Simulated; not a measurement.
## Geometry relaxation of C₂H₅O

System: C₂H₅O, multiplicity 2.
Method: UKS CAM-B3LYP-D4/6-31G*.

The input holds or restrains some coordinates. It belongs to a series of runs on one base structure; here: pulled along the bonds that form and break, towards end A. Figures and captions count atoms from 1; the log counts them from 0 in places.

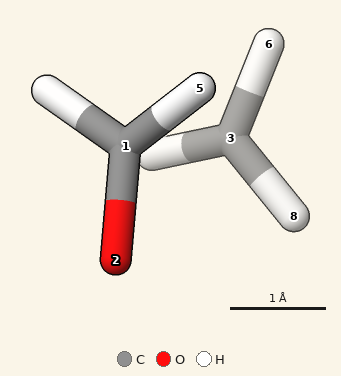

The structure as given in the input (stick view, seen at a tilt; atoms are numbered from 1 in the order of the input). Bond lengths as drawn: C–H 1.07 to 1.10 Å and C–O 1.22 Å.

## Input file
```yaml
crystal:
  periodic: [false, false, false]
  atoms:
    - { symbol: C, position_ang: [-0.5831, -0.3954, -0.9017] }
    - { symbol: O, position_ang: [0.1009, -1.3281, -1.2864] }
    - { symbol: C, position_ang: [0.5596, 0.3815, 0.8678] }
    - { symbol: H, position_ang: [-0.5323, 0.5964, -1.3792] }
    - { symbol: H, position_ang: [-1.4724, -0.5513, -0.27] }
    - { symbol: H, position_ang: [-0.2268, 0.9001, 1.3809] }
    - { symbol: H, position_ang: [1.2829, 0.9653, 0.3365] }
    - { symbol: H, position_ang: [0.8711, -0.5686, 1.2521] }
magnetization:
  spin_polarized: true
  initial_magnetization: 1
basis:
  gaussian: { orbitals: "6-31G*" }
hamiltonian:
  xc: cam_b3lyp
  dispersion: d4
relax:
  f_tol: 0.15
  max_steps: 25
  restrain: [{ distance: [0, 2], at: 2.82, k: 30.0 }]
output:
  orbitals: {}
```

Run on 2 threads of Intel Xeon @ 2.90GHz (Ice Lake), 16 GiB of memory available, shared host.

Command:
```bash
dft run input.yaml --threads 2 --pin off --max-ram 3072MiB --backend cpu --events-out ev --progress --plain --runs-dir out
```

## Log
```
The last accepted step is kept in [file] (removed where the run ends without a failure and the disk answers)
Engine: dft, x86_64-unknown-linux-gnu
Functional definition: CAM-B3LYP
  parameter alpha = 0.19
  parameter beta = 0.46
  parameter omega = 0.33/bohr
  parameter ac = 0.81
  exchange = (1 - alpha - beta)*b88_x + beta*b88_x_sr(omega) + alpha*exact_x + beta*exact_x_lr(omega)
  correlation = (1 - ac)*vwn5_c + ac*lyp_c
632 factors; integrals over basis functions are off by at most 3.5e-4 eV
228 factors; integrals over basis functions are off by at most 3.6e-7 eV
mean field evaluation 1: about -4193.7886 eV, gradient 3.0e1 eV
mean field evaluation 2: about -4190.6525 eV, gradient 4.4e1 eV
mean field evaluation 4: about -4197.3953 eV, gradient 1.5e0 eV
mean field evaluation 8: about -4197.4250 eV, gradient 2.0e-1 eV
mean field evaluation 16: about -4197.4261 eV, gradient 2.7e-4 eV
mean field -4197.42608218 eV, -154.2525634024 hartree, gradient 2.6e-5 eV, S^2 0.772402; 0 other end points of the search recorded, 0 dependent functions left out
the calculation of the forces begins
reference -4197.42615806 eV, -154.2525661911 hartree; 13, 12 occupied and 42, 43 virtual orbitals, 632 factors
relax step   1: F+E_penalty+E_count = -4197.49939054 eV  Δ(F+E_penalty+E_count) = +0.000e0 eV  max|allowed force component| = 3.880e-1 eV/Å  E_restraint = 4.95767650 eV  max|allowed force component, restraints' pulls added| = 1.371e1 eV/Å  Δτ_max = 0.0000 Å  (33 SCF iters, accepted)
  distance C 0 - C 2 = 2.2451 Å
these checks for a lower state are left out or cut short: starts, cluster_reference, orbital_swaps, neighbouring_geometries, increment
632 factors; integrals over basis functions are off by at most 3.8e-4 eV
228 factors; integrals over basis functions are off by at most 3.7e-7 eV
mean field -4197.35086045 eV, -154.2497990548 hartree, gradient 7.8e-6 eV, S^2 0.758172; 0 other end points of the search recorded, 0 dependent functions left out
the calculation of the forces begins
reference -4197.35093797 eV, -154.2498019038 hartree; 13, 12 occupied and 42, 43 virtual orbitals, 632 factors
relax step   2: F+E_penalty+E_count = -4197.42243288 eV  Δ(F+E_penalty+E_count) = +7.696e-2 eV  max|allowed force component| = 2.139e0 eV/Å  E_restraint = 0.65396854 eV  max|allowed force component, restraints' pulls added| = 5.048e0 eV/Å  Δτ_max = 0.1949 Å  (43 SCF iters, accepted)
  distance C 0 - C 2 = 2.6112 Å
these checks for a lower state are left out or cut short: starts, cluster_reference, orbital_swaps, neighbouring_geometries, increment
632 factors; integrals over basis functions are off by at most 4.4e-4 eV
228 factors; integrals over basis functions are off by at most 3.8e-7 eV
mean field evaluation 32: about -4197.4353 eV, gradient 3.4e-3 eV
mean field -4197.43533562 eV, -154.2529034600 hartree, gradient 1.3e-5 eV, S^2 0.754616; 0 other end points of the search recorded, 0 dependent functions left out
the calculation of the forces begins
reference -4197.43541635 eV, -154.2529064271 hartree; 13, 12 occupied and 42, 43 virtual orbitals, 632 factors
relax step   3: F+E_penalty+E_count = -4197.50497046 eV  Δ(F+E_penalty+E_count) = -8.254e-2 eV  max|allowed force component| = 6.461e-1 eV/Å  E_restraint = 0.00853442 eV  max|allowed force component, restraints' pulls added| = 7.010e-1 eV/Å  Δτ_max = 0.1941 Å  (36 SCF iters, accepted)
  distance C 0 - C 2 = 2.7961 Å
these checks for a lower state are left out or cut short: starts, cluster_reference, orbital_swaps, neighbouring_geometries, increment
632 factors; integrals over basis functions are off by at most 3.8e-4 eV
228 factors; integrals over basis functions are off by at most 3.9e-7 eV
mean field -4197.52317046 eV, -154.2561313311 hartree, gradient 1.1e-5 eV, S^2 0.754798; 0 other end points of the search recorded, 0 dependent functions left out
the calculation of the forces begins
reference -4197.52325033 eV, -154.2561342662 hartree; 13, 12 occupied and 42, 43 virtual orbitals, 632 factors
relax step   4: F+E_penalty+E_count = -4197.59105817 eV  Δ(F+E_penalty+E_count) = -8.609e-2 eV  max|allowed force component| = 4.678e-1 eV/Å  E_restraint = 0.00029298 eV  max|allowed force component, restraints' pulls added| = 5.133e-1 eV/Å  Δτ_max = 0.2000 Å  (37 SCF iters, accepted)
  distance C 0 - C 2 = 2.8156 Å
these checks for a lower state are left out or cut short: starts, cluster_reference, orbital_swaps, neighbouring_geometries, increment
632 factors; integrals over basis functions are off by at most 3.8e-4 eV
228 factors; integrals over basis functions are off by at most 3.8e-7 eV
mean field -4197.55254064 eV, -154.2572106653 hartree, gradient 1.1e-5 eV, S^2 0.754837; 0 other end points of the search recorded, 0 dependent functions left out
the calculation of the forces begins
reference -4197.55262049 eV, -154.2572135995 hartree; 13, 12 occupied and 42, 43 virtual orbitals, 632 factors
relax step   5: F+E_penalty+E_count = -4197.61949493 eV  Δ(F+E_penalty+E_count) = -2.844e-2 eV  max|allowed force component| = 1.257e-1 eV/Å  E_restraint = 0.00007467 eV  max|allowed force component, restraints' pulls added| = 1.257e-1 eV/Å  Δτ_max = 0.0886 Å  (35 SCF iters, accepted)
  distance C 0 - C 2 = 2.8222 Å
632 factors; integrals over basis functions are off by at most 3.8e-4 eV
228 factors; integrals over basis functions are off by at most 3.8e-7 eV
mean field evaluation 64: about -4197.5525 eV, gradient 8.8e-4 eV
```

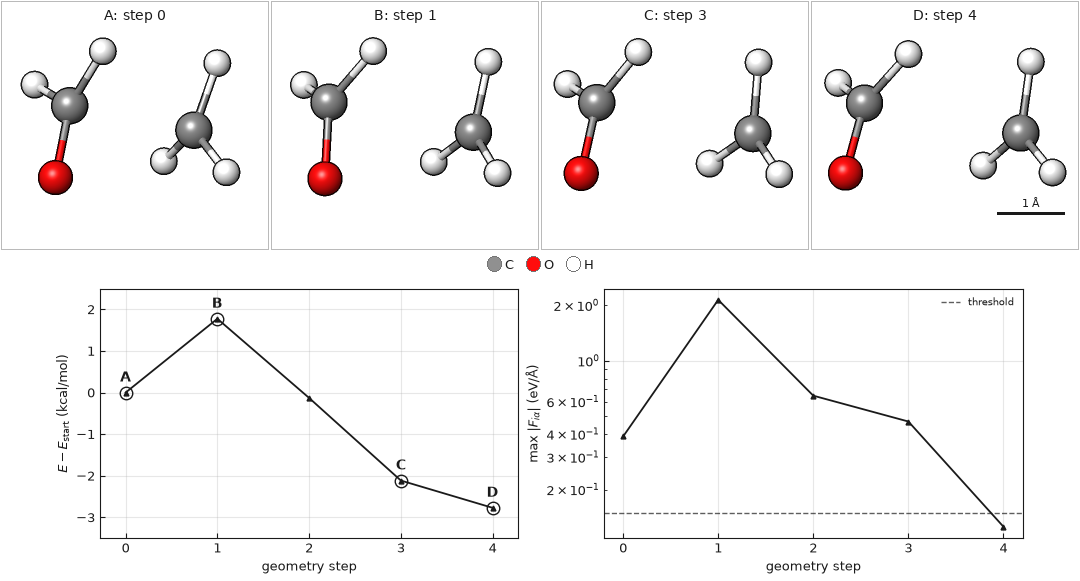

Frames of the restrained relaxation (ball-and-stick view, seen at a tilt) above the curves, on which the letters mark them (the first geometry is step 0 here and step 1 in the log).

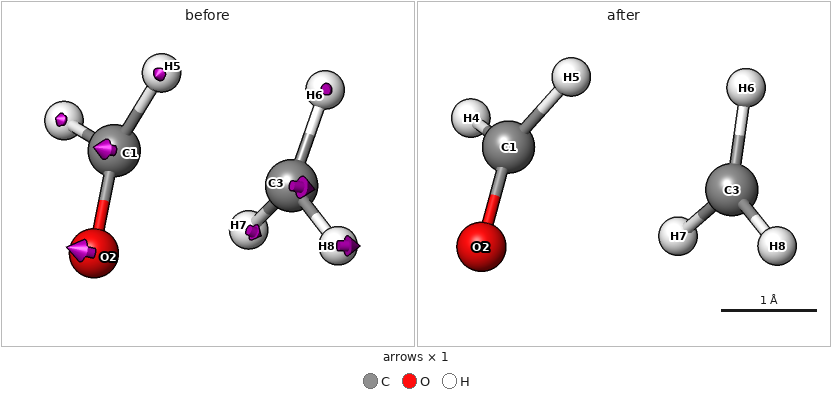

Before (left) and after (right) the restrained relaxation, at one scale (ball-and-stick view, seen at a tilt). The pink arrows give the displacements, at true length. The atom that moves furthest after the best rigid fit is O2 (0.33 Å). By element the largest moves are O 0.33 Å, C 0.30 Å, H 0.26 Å. Among the contacts that change: C1–O2 1.219 → 1.202 Å, C3–H6 1.073 → 1.084 Å, C1–H4 1.102 → 1.106 Å. Among the angles that change: H6–C3–H7 118.0° → 120.3°. The energy falls by 2.77 kcal/mol in 4 geometry steps. The largest force component goes from 0.39 to 0.13 eV/Å. (Atoms are counted from 1 in the order of the input.)

```
mean field -4197.55254064 eV, -154.2572106653 hartree, gradient 1.1e-5 eV, S^2 0.754837; 1 other end points of the search recorded, 0 dependent functions left out
the calculation of the forces begins
reference -4197.55262049 eV, -154.2572135995 hartree; 13, 12 occupied and 42, 43 virtual orbitals, 632 factors
Total energy: -4197.61957477 eV, -154.2596741240 hartree
Atom 0 at    -0.717337    -0.491473    -1.118919 Å, force    -0.044842     0.041871     0.043151 eV/Å
Atom 1 at    -0.065624    -1.395708    -1.570116 Å, force     0.063460    -0.125673    -0.087865 eV/Å
Atom 2 at     0.709474     0.489475     1.109744 Å, force    -0.005887     0.034939     0.006384 eV/Å
Atom 3 at    -0.603094     0.551930    -1.468082 Å, force    -0.022411     0.032644    -0.023224 eV/Å
Atom 4 at    -1.487214    -0.648020    -0.339636 Å, force    -0.038962    -0.004286    -0.012623 eV/Å
Atom 5 at    -0.201171     0.977492     1.436390 Å, force     0.063273     0.021425     0.023282 eV/Å
Atom 6 at     1.405012     1.008502     0.462217 Å, force    -0.017248     0.004797     0.046404 eV/Å
Atom 7 at     0.959854    -0.492297     1.488402 Å, force     0.002618    -0.005717     0.004490 eV/Å
Dipole moment:    -0.209638     0.379409     0.241615 e Å
```

## Trajectory as extended XYZ (Å, eV, eV/Å), 5 frames, from step=1 to step=5
```
8
Properties=species:S:1:pos:R:3:forces:R:3 step=1 energy=-4197.49939
C    -0.5831   -0.3954   -0.9017   -0.2961   0.1017  -0.1175
O     0.1009   -1.3281   -1.2864    0.2762  -0.2799  -0.0887
C     0.5596    0.3815    0.8678   -0.1108  -0.0470  -0.1211
H    -0.5323    0.5964   -1.3792    0.0646   0.1695  -0.0052
H    -1.4724   -0.5513   -0.2700   -0.0705  -0.0247   0.1703
H    -0.2268    0.9001    1.3809   -0.3327   0.2259   0.2179
H     1.2829    0.9653    0.3365    0.3487   0.2424  -0.2220
H     0.8711   -0.5686    1.2521    0.1206  -0.3880   0.1664
8
Properties=species:S:1:pos:R:3:forces:R:3 step=2 energy=-4197.42243
C    -0.6968   -0.4472   -1.0512    2.1389  -0.8657   0.9208
O     0.1099   -1.3448   -1.2970   -1.7402   1.2687  -0.1718
C     0.6486    0.4399    1.0033    0.0564   0.0449   0.1190
H    -0.5263    0.6026   -1.3896   -0.4029  -0.4461  -0.4058
H    -1.4796   -0.5624   -0.2643   -0.1590  -0.1620  -0.6854
H    -0.2388    0.9149    1.3989    0.0225   0.0677   0.1100
H     1.3024    0.9801    0.3333    0.0655   0.0418   0.0626
H     0.8805   -0.5833    1.2666    0.0188   0.0506   0.0506
8
Properties=species:S:1:pos:R:3:forces:R:3 step=3 energy=-4197.50497
C    -0.6822   -0.4544   -1.0461    0.4867  -0.4554  -0.0704
O     0.0611   -1.3622   -1.3568   -0.6461   0.6420   0.1189
C     0.7490    0.5053    1.1560   -0.3871  -0.3140  -0.6410
H    -0.5600    0.5789   -1.4495   -0.1164  -0.3074   0.0333
H    -1.5173   -0.5918   -0.3189    0.1581   0.0201  -0.2805
H    -0.2374    0.9207    1.4072    0.5380  -0.0733   0.1050
H     1.3057    0.9842    0.3379   -0.1023  -0.1100   0.5747
H     0.8810   -0.5807    1.2703    0.0690   0.5980   0.1598
8
Properties=species:S:1:pos:R:3:forces:R:3 step=4 energy=-4197.59106
C    -0.7043   -0.4632   -1.0840    0.2047  -0.4678  -0.3580
O    -0.0371   -1.3854   -1.4868   -0.0964   0.1450   0.0791
C     0.7294    0.5025    1.1384    0.0609  -0.3487  -0.0651
H    -0.5829    0.5562   -1.4823   -0.0233   0.1961   0.0208
H    -1.4998   -0.6056   -0.3377   -0.1440   0.0523   0.1489
H    -0.2296    0.9092    1.4013   -0.2097   0.2419   0.1554
H     1.3561    0.9957    0.4155    0.1479   0.1875  -0.0548
H     0.9681   -0.5095    1.4356    0.0598  -0.0062   0.0737
8
Properties=species:S:1:pos:R:3:forces:R:3 step=5 energy=-4197.61949
C    -0.7173   -0.4915   -1.1189   -0.0448   0.0419   0.0432
O    -0.0656   -1.3957   -1.5701    0.0635  -0.1257  -0.0879
C     0.7095    0.4895    1.1097   -0.0059   0.0349   0.0064
H    -0.6031    0.5519   -1.4681   -0.0224   0.0326  -0.0232
H    -1.4872   -0.6480   -0.3396   -0.0390  -0.0043  -0.0126
H    -0.2012    0.9775    1.4364    0.0633   0.0214   0.0233
H     1.4050    1.0085    0.4622   -0.0172   0.0048   0.0464
H     0.9599   -0.4923    1.4884    0.0026  -0.0057   0.0045
```

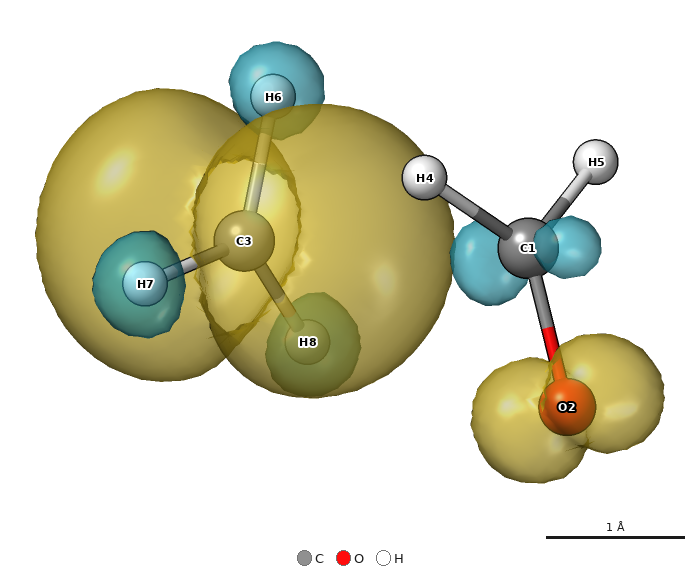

Isosurfaces of the spin density at +0.02 (yellow) and −0.02 e/Å³ (cyan), seen at an oblique angle. The unpaired spin (1 electron) lies mostly on C3 (about 0.8), in electrons by Hirshfeld's partition.

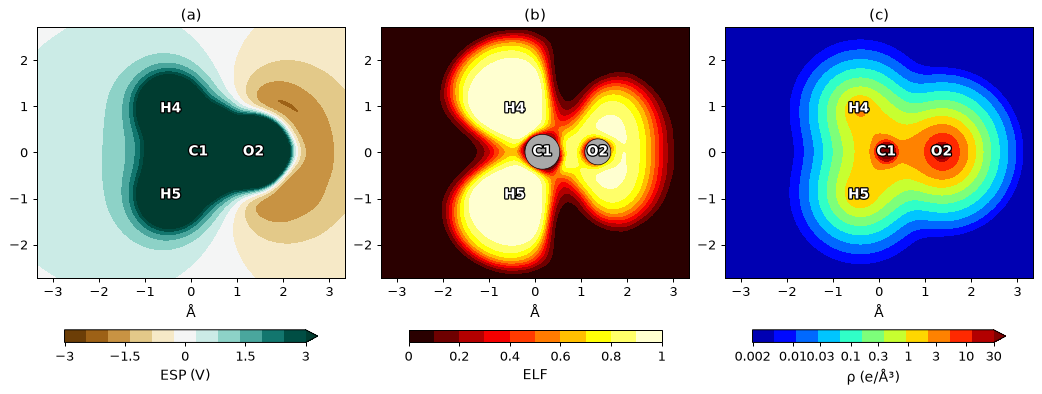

(a) molecular electrostatic potential; (b) electron localisation function; (c) electron density on the plane of atoms O2, C1 and H4. Grey discs, where drawn, cover atomic cores. C–O (1.20 Å): ρ at the midpoint is about 3.4 e/Å³; the ELF peaks at about 0.85 between the atoms; a double or triple bond.

## Summary

```tsv
quantity	value
outcome	converged under the restraints of the input
total energy	−4197.6196 eV
mean-field energy	−4197.5526 eV
⟨S²⟩	0.755
largest force (length of the vector) at the end, held atoms and coordinates included	0.166 eV/Å
wall time	7.4 s (CPU time 14 s)
peak memory	0.19 GiB
```
